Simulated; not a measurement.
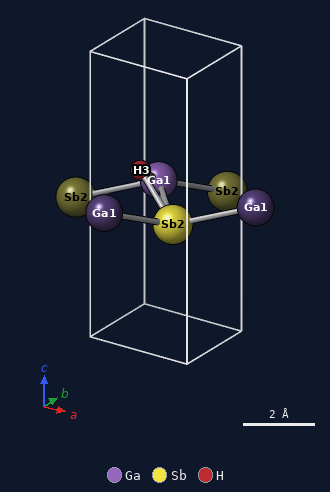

Figure 1. The starting structure (ball-and-stick view of the cell of the calculation, with the vacuum cut short, seen slightly off an axis; neighbours outside the cell are drawn fainter; atoms are numbered from 1 in the order of the input). An atom can appear more than once, as a periodic image. Near neighbours in the periodic cell (some may lie outside the picture): Ga has 1 H at 1.57 Å and 3 Sb at 2.61 Å; Sb has 3 Ga at 2.61 Å and 1 H at 1.96 Å; H has 1 Ga at 1.57 Å and 1 Sb at 1.96 Å.

# GaSbH: geometry relaxation (part 1 of 3)

The run: geometry relaxation of GaSbH (slab, 3 atoms in the cell). Method and program: DFT PBE+D3(BJ), scalar-relativistic, plane waves, PAW, PAW set soft_1, spin-polarised.

The input holds or restrains some coordinates. Forces given for the steps count only the free coordinates. Figures and captions count atoms from 1; the log counts them from 0 in places.

## The input
```yaml
crystal:
  lattice:
    - [4.3491655207, 0.0, 0.0]
    - [-2.1745827604, 3.7664878262, 0.0]
    - [0.0, 0.0, 16.2051453226]
  atoms:
    - { symbol: Ga, position: [0.3333333333, 0.6666666667, 0.2903488509] }
    - { symbol: Sb, position: [0.6666666667, 0.3333333333, 0.2468351823] }
    - { symbol: H, position: [0.3333333333, 1.3333333333, 0.3277769618], spin: 1.0 }
basis:
  ecutwfc: 420
kpoints:
  mp_grid: { grid: [6, 6, 1] }
hamiltonian:
  xc: pbe
  pseudopotentials: { kind: paw, paw: { folder: soft_1 } }
  dispersion: d3bj
scf:
  occupations: { method: gaussian, width: 0.05 }
output:
  forces: true
  eigenvalues: true
  populations: true
  write_density: true
  write_potential: true
  elf: true
  volumetric_format: npy
magnetization:
  spin_polarized: true
relax:
  adjacent_minimum: "off"
  f_tol: 0.025
  max_steps: 16
  constraints: [{ sites: [0, 1] }, { sites: [2], fix: xy }]
efield:
  axis: 3
  dipole_correction: true
  ramp_width: 0.04
```

Machine: 1 thread of Arm Neoverse V1, 24 GiB of memory available, shared host.

Run as:
```bash
dft run input.yaml --threads 1 --pin off --max-ram 3072MiB --backend cpu --events-out ev --progress --plain --runs-dir out
```

## Output
```
Engine: dft, aarch64-unknown-linux-gnu
Pseudopotentials: kind: paw
Pseudopotential: Ga, paw, valence charge 13, recommended cutoff 420 eV (normal), [file]
Pseudopotential: Sb, paw, valence charge 15, recommended cutoff 420 eV (normal), [file]
Pseudopotential: H, paw, valence charge 1, recommended cutoff 420 eV (normal), [file]
Functional definition: PBE
  parameter kappa = 0.804
  parameter beta = 0.06672455060314922
  exchange = pbe_x(kappa = kappa, mu = beta*pi^2/3)
  correlation = pbe_c(beta = beta)
Crystal: 3 atoms, lattice volume = 265.458 Å³
Basis set: ecut = 420 eV, 5209 PW (Γ), exchange–correlation on 60×60×240 points (8 copies of the dense FFT grid, shifted against one another)
Bands: 19, of which v1, the nominal top of the filled ones, is band 15 counted from 1 (14 counted from 0)
Symmetry: 1 space group operations
k-points: 20 of 36 (time reversal used)
Non-local potential: Ga, projectors of the file, l = 0: 2, l = 1: 2, l = 2: 3, l = 3: 1
Non-local potential: Sb, projectors of the file, l = 0: 2, l = 1: 2, l = 2: 2, l = 3: 1
Non-local potential: H, projectors of the file, l = 0: 2, l = 1: 1
PAW form: soft (Blöchl's): semilocal exchange-correlation on the pseudo side does not see the compensation charge
PAW one-centre angular grid: Ga, 590 points (default); XC on 64 Gauss nodes
PAW one-centre angular grid: Sb, 590 points (default); XC on 64 Gauss nodes
PAW one-centre angular grid: H, 110 points (default); XC on 64 Gauss nodes
Initial density: superposition of atomic densities (neutral atoms: chi_scale 0, normalization atom)
Starting moments: Σ|m| = 1 μB on 1 of 3 sites
Initial wavefunctions: pseudopotential atomic-orbital guess
Functional: x = pbe(κ = 0.804, μ = 0.2195149727645171), c = pbe(β = 0.06672455060314922)
iter 1 solved again at ethr=2.66e-3 eV; its pass at ethr=3.10e-3 eV (dr2=7.70e-1 eV) is discarded
SCF iter   1: F=—  HF=-10281.304968 eV  |F-HF|=—  |Δ(HF+E_count)|=         —  Δρ=1.50e-2 (↑6.85e-3 ↓1.50e-2)  dr2=7.81e-1  dr2_m=1.59e-1  M=0.459 μB ∫|m|=0.490 μB  β_m=0.30  ethr=2.66e-3  p=0.000 e·Å  D=5.81e-6 V/Å  ΔV_dip=-0.00 eV  dr2_dipole=1.09e-4  V_vac-E_F(+/−)=4.90/4.90 eV  ⟨swp⟩=1.0  Hψ=5788  notcnv=0
efield: sawtooth ramp at fractional position 0.7673 (placed from the atoms, in the widest stretch of the axis that holds none; the zero of the levels goes with the place), width 0.0400; the density the first Hamiltonian is built on has a dipole p = 0.000 e·Å; the dipole correction subtracts the counter field D = 5.81e-6 V/Å, which shifts the + side's vacuum level by -0.00 eV against the − side's; the planar-averaged density in the ramp window peaks in size at 4.6e-6 e/Å³
preconditioner: auto → LDOS  [metal: Δε(μ)=0.023 eV  Ē_g=13.751 eV  σ=0.050 eV  W_gap=0.25  n_scr=38 (ndim 8)  ℏωp=9.9 eV  f_vac=0.684  D(μ)=2.65/eV (n_scr^D=6)]
spin=Collinear: LDOS preconditioning applied to the charge; magnetization (m = ρ↑ − ρ↓) channel mixes plain (no charge-response kernel on spin).
SCF iter   2: F=—  HF=-10281.606747 eV  |F-HF|=—  |Δ(HF+E_count)|=   3.02e-1  Δρ=1.32e-2 (↑4.99e-3 ↓1.32e-2)  dr2=5.60e-1  dr2_m=1.16e-1  M=0.318 μB ∫|m|=0.349 μB  β_m=0.30  ethr=2.66e-3  p=0.011 e·Å  D=7.39e-3 V/Å  ΔV_dip=-0.12 eV  dr2_dipole=2.64e-3  V_vac-E_F(+/−)=4.65/4.77 eV  ⟨swp⟩=2.6  Hψ=1065  notcnv=0  κ⁻¹=1.0e0(r=1)
SCF iter   3: F=—  HF=-10281.661003 eV  |F-HF|=—  |Δ(HF+E_count)|=   5.43e-2  Δρ=9.07e-3 (↑3.65e-3 ↓9.07e-3)  dr2=1.73e-1  dr2_m=8.15e-2  M=0.227 μB ∫|m|=0.260 μB  β_m=0.30  ethr=1.93e-3  p=0.029 e·Å  D=1.94e-2 V/Å  ΔV_dip=-0.32 eV  dr2_dipole=5.46e-3  V_vac-E_F(+/−)=4.16/4.48 eV  ⟨swp⟩=2.8  Hψ=1197  notcnv=0  defer=3  κ⁻¹=8.0e-2(r=2)
SCF iter   4: F=—  HF=-10281.724634 eV  |F-HF|=—  |Δ(HF+E_count)|=   6.36e-2  Δρ=6.66e-3 (↑3.28e-3 ↓6.66e-3)  dr2=7.13e-2  dr2_m=5.51e-2  M=0.150 μB ∫|m|=0.188 μB  β_m=0.30  ethr=5.95e-4  p=0.032 e·Å  D=2.18e-2 V/Å  ΔV_dip=-0.35 eV  dr2_dipole=4.05e-3  V_vac-E_F(+/−)=3.94/4.30 eV  ⟨swp⟩=2.5  Hψ=1125  notcnv=0  defer=5  κ⁻¹=1.3e-2(r=3)
SCF iter   5: F=—  HF=-10281.769524 eV  |F-HF|=—  |Δ(HF+E_count)|=   4.49e-2  Δρ=5.21e-3 (↑2.73e-3 ↓5.21e-3)  dr2=4.39e-2  dr2_m=3.51e-2  M=0.099 μB ∫|m|=0.145 μB  β_m=0.30  ethr=2.46e-4  p=0.032 e·Å  D=2.15e-2 V/Å  ΔV_dip=-0.35 eV  dr2_dipole=2.80e-3  V_vac-E_F(+/−)=3.87/4.21 eV  ⟨swp⟩=2.1  Hψ=1039  notcnv=0  defer=8  κ⁻¹=9.5e-4(r=4)
SCF iter   6: F=—  HF=-10281.794887 eV  |F-HF|=—  |Δ(HF+E_count)|=   2.54e-2  Δρ=3.54e-3 (↑2.59e-3 ↓3.54e-3)  dr2=8.23e-3  dr2_m=2.19e-2  M=0.082 μB ∫|m|=0.123 μB  β_m=0.30  ethr=1.51e-4  p=0.026 e·Å  D=1.77e-2 V/Å  ΔV_dip=-0.29 eV  dr2_dipole=5.30e-4  V_vac-E_F(+/−)=3.79/4.08 eV  ⟨swp⟩=2.6  Hψ=1386  notcnv=0  defer=10  κ⁻¹=1.1e-4(r=5)
SCF iter   7: F=—  HF=-10281.808486 eV  |F-HF|=—  |Δ(HF+E_count)|=   1.36e-2  Δρ=2.64e-3 (↑2.11e-3 ↓2.64e-3)  dr2=3.01e-3  dr2_m=1.34e-2  M=0.068 μB ∫|m|=0.107 μB  β_m=0.30  ethr=2.84e-5  p=0.024 e·Å  D=1.64e-2 V/Å  ΔV_dip=-0.27 eV  dr2_dipole=1.53e-4  V_vac-E_F(+/−)=3.77/4.04 eV  ⟨swp⟩=2.3  Hψ=1398  notcnv=0  defer=10  κ⁻¹=9.9e-5(r=6)
SCF iter   8: F=—  HF=-10281.817140 eV  |F-HF|=—  |Δ(HF+E_count)|=   8.65e-3  Δρ=2.00e-3 (↑1.66e-3 ↓2.00e-3)  dr2=1.02e-3  dr2_m=8.06e-3  M=0.062 μB ∫|m|=0.095 μB  β_m=0.45  ethr=1.04e-5  p=0.022 e·Å  D=1.51e-2 V/Å  ΔV_dip=-0.25 eV  dr2_dipole=8.54e-5  V_vac-E_F(+/−)=3.78/4.03 eV  ⟨swp⟩=2.5  Hψ=1291  notcnv=0  defer=10
Mixer restart at iter 8: flushing history
spin-set hold released at iteration 8 (site moments contracting): the magnetisation degrees of freedom join the quasi-Newton model from the next iteration; the mixer history was flushed
SCF iter   9: F=—  HF=-10281.824400 eV  |F-HF|=—  |Δ(HF+E_count)|=   7.26e-3  Δρ=1.36e-3 (↑1.07e-3 ↓1.36e-3)  dr2=6.74e-4  dr2_m=3.55e-3  M=0.057 μB ∫|m|=0.082 μB  β_m=0.60  ethr=3.53e-6  p=0.021 e·Å  D=1.46e-2 V/Å  ΔV_dip=-0.24 eV  dr2_dipole=5.04e-5  V_vac-E_F(+/−)=3.80/4.03 eV  ⟨swp⟩=2.0  Hψ=958  notcnv=0  defer=10
density mixer auto → msr1: a metal under ldos (density of states about μ 0.69 of a free-electron gas's, 38 screened modes)
SCF iter  10: F=—  HF=-10281.830359 eV  |F-HF|=—  |Δ(HF+E_count)|=   5.96e-3  Δρ=1.19e-4 (↑1.03e-4 ↓1.19e-4)  dr2=2.88e-5  dr2_m=2.53e-5  M=0.040 μB ∫|m|=0.049 μB  β_m=0.73  ethr=2.32e-6  p=0.019 e·Å  D=1.32e-2 V/Å  ΔV_dip=-0.21 eV  dr2_dipole=1.18e-6  V_vac-E_F(+/−)=3.82/4.03 eV  ⟨swp⟩=3.0  Hψ=1431  notcnv=0  defer=10
SCF iter  11: F=—  HF=-10281.830517 eV  |F-HF|=—  |Δ(HF+E_count)|=   1.59e-4  Δρ=6.00e-5 (↑4.76e-5 ↓6.00e-5)  dr2=7.30e-6  dr2_m=5.88e-6  M=0.036 μB ∫|m|=0.042 μB  β_m=0.80  ethr=5.39e-8  p=0.019 e·Å  D=1.30e-2 V/Å  ΔV_dip=-0.21 eV  dr2_dipole=1.23e-7  V_vac-E_F(+/−)=3.82/4.04 eV  ⟨swp⟩=18.4  Hψ=8549  notcnv=0
SCF iter  12: F=—  HF=-10281.830553 eV  |F-HF|=—  |Δ(HF+E_count)|=   3.61e-5  Δρ=3.50e-5 (↑3.04e-5 ↓3.50e-5)  dr2=1.24e-6  dr2_m=2.20e-6  M=0.032 μB ∫|m|=0.037 μB  β_m=0.86  ethr=2.52e-8  p=0.019 e·Å  D=1.30e-2 V/Å  ΔV_dip=-0.21 eV  dr2_dipole=1.70e-9  V_vac-E_F(+/−)=3.82/4.04 eV  ⟨swp⟩=15.8  Hψ=7896  notcnv=0
SCF iter  13: F=—  HF=-10281.830567 eV  |F-HF|=—  |Δ(HF+E_count)|=   1.33e-5  Δρ=2.77e-5 (↑2.77e-5 ↓2.24e-5)  dr2=7.14e-7  dr2_m=1.34e-6  M=0.029 μB ∫|m|=0.032 μB  β_m=0.89  ethr=4.28e-9  p=0.019 e·Å  D=1.30e-2 V/Å  ΔV_dip=-0.21 eV  dr2_dipole=4.48e-9  V_vac-E_F(+/−)=3.83/4.04 eV  ⟨swp⟩=13.5  Hψ=7546  notcnv=0
SCF iter  14: F=—  HF=-10281.830576 eV  |F-HF|=—  |Δ(HF+E_count)|=   9.20e-6  Δρ=1.94e-5 (↑1.79e-5 ↓1.94e-5)  dr2=2.50e-7  dr2_m=7.96e-7  M=0.025 μB ∫|m|=0.028 μB  β_m=0.94  ethr=2.46e-9  p=0.019 e·Å  D=1.29e-2 V/Å  ΔV_dip=-0.21 eV  dr2_dipole=9.09e-9  V_vac-E_F(+/−)=3.83/4.04 eV  ⟨swp⟩=13.6  Hψ=6912  notcnv=0
SCF iter  15: F=—  HF=-10281.830587 eV  |F-HF|=—  |Δ(HF+E_count)|=   1.16e-5  Δρ=1.20e-5 (↑1.20e-5 ↓9.54e-6)  dr2=2.34e-7  dr2_m=2.51e-7  M=0.018 μB ∫|m|=0.020 μB  β_m=0.97  ethr=8.61e-10  p=0.019 e·Å  D=1.30e-2 V/Å  ΔV_dip=-0.21 eV  dr2_dipole=5.25e-9  V_vac-E_F(+/−)=3.83/4.04 eV  ⟨swp⟩=14.1  Hψ=7526  notcnv=0
SCF iter  16: F=—  HF=-10281.830593 eV  |F-HF|=—  |Δ(HF+E_count)|=   5.74e-6  Δρ=6.09e-6 (↑6.09e-6 ↓5.43e-6)  dr2=9.09e-8  dr2_m=6.54e-8  M=0.011 μB ∫|m|=0.013 μB  β_m=0.91  ethr=8.08e-10  p=0.019 e·Å  D=1.30e-2 V/Å  ΔV_dip=-0.21 eV  dr2_dipole=8.40e-10  V_vac-E_F(+/−)=3.83/4.04 eV  ⟨swp⟩=13.8  Hψ=7303  notcnv=0
SCF iter  17: F=—  HF=-10281.830595 eV  |F-HF|=—  |Δ(HF+E_count)|=   2.06e-6  Δρ=2.90e-6 (↑2.90e-6 ↓2.50e-6)  dr2=8.21e-9  dr2_m=1.70e-8  M=0.006 μB ∫|m|=0.007 μB  β_m=0.96  ethr=3.13e-10  p=0.019 e·Å  D=1.30e-2 V/Å  ΔV_dip=-0.21 eV  dr2_dipole=3.79e-10  V_vac-E_F(+/−)=3.83/4.04 eV  ⟨swp⟩=13.8  Hψ=6951  notcnv=0
SCF iter  18: F=-10281.830596 eV  HF=-10281.830596 eV  |F-HF|=3.80e-9  |Δ(HF+E_count)|=   8.11e-7  Δρ=7.23e-7 (↑7.09e-7 ↓7.23e-7)  dr2=9.44e-10  dr2_m=1.10e-9  M=0.002 μB ∫|m|=0.002 μB  ethr=2.83e-11  p=0.019 e·Å  D=1.30e-2 V/Å  ΔV_dip=-0.21 eV  dr2_dipole=2.38e-11  V_vac-E_F(+/−)=3.83/4.04 eV  ⟨swp⟩=13.4  Hψ=7027  notcnv=0
WARN: the starting moments were not kept: the SCF closed with an absolute magnetisation of 1.7e-3 μB, where they sum to 1 μB in size (1 site). That is at most 0.1 of that sum. Measured as dr2_m measures the in/out step, that magnetisation stands 3.6e-7 eV from none, at or under the dr2_threshold of 1.6e-5 eV: it is no larger than a step whose dr2_m would equal this threshold. The system may hold no moment; this SCF shows only that its start led to no more than that. To try another start: raise the starting moments (crystal.atoms[].spin, magnetization.per_species, magnetization.initial_magnetization, or on a non-collinear deck that types none of these the spinor_matrix: blocks that start its atoms; where the total moment is fixed, keep their sum and leave initial_magnetization as it is; typed ones take the place of any that the run laid by itself, positive ones on a crystal's lanthanoids without a Hubbard term where scf.initial_density.shell_occupations: [] is typed) or, if the notice of its spin-set hold's release reads "site moments contracting" or "site moments show no strong build", lengthen the hold (scf.mixing.spin_hold: { on: { confirm: 4 } }). Each may lead to a state that holds a moment. A second SCF, from the converged charge density, with the starting moments and any scf.initial_density.shell_occupations laid on it anew, would have followed, and was not run: the deck does not ask for one (magnetization.retry_lost_moments is false, the default). To let it run, set magnetization.retry_lost_moments: true and run the deck again, where that key's refused combinations let it; where memory then withholds it, that run's warning says so.
SCF 1 converged in 18 iterations: F = -10281.830596 eV  dr2 = 9.44e-10
  Residual-converged pass: ⟨swp⟩=1.0  Hψ=920  notcnv=0  max |occ|·‖R‖ = 6.9e-9 eV (tolerance 1.0e-8 eV)  dr2=9.44e-10  dr2_m=1.10e-9  dr2_onsite=5.61e-10  max |Δocc| = 2.0e-10
  greatest PAW one-centre occupation: 0.996 electrons in one spin orbital (limit 2), on the Sb atom at site 1 (counted from 0), in its partial waves of l = 2
relax step   1: F+E_penalty+E_count = -10281.83059597 eV  Δ(F+E_penalty+E_count) = +0.000e0 eV  max|allowed force component| = 1.407e0 eV/Å  Δτ_max = 0.0000 Å  (18 SCF iters, dr2 threshold 1.56e-5 eV, accepted)
Initial density: handed on by an earlier stage of this run
Starting moments: Σ|m| = 1 μB on 1 of 3 sites; this step starts from the density that it was given
Initial wavefunctions: those handed on with the density
iter 1 solved again at ethr=1.50e-4 eV; its pass at ethr=3.10e-3 eV (dr2=4.35e-2 eV) is discarded
```
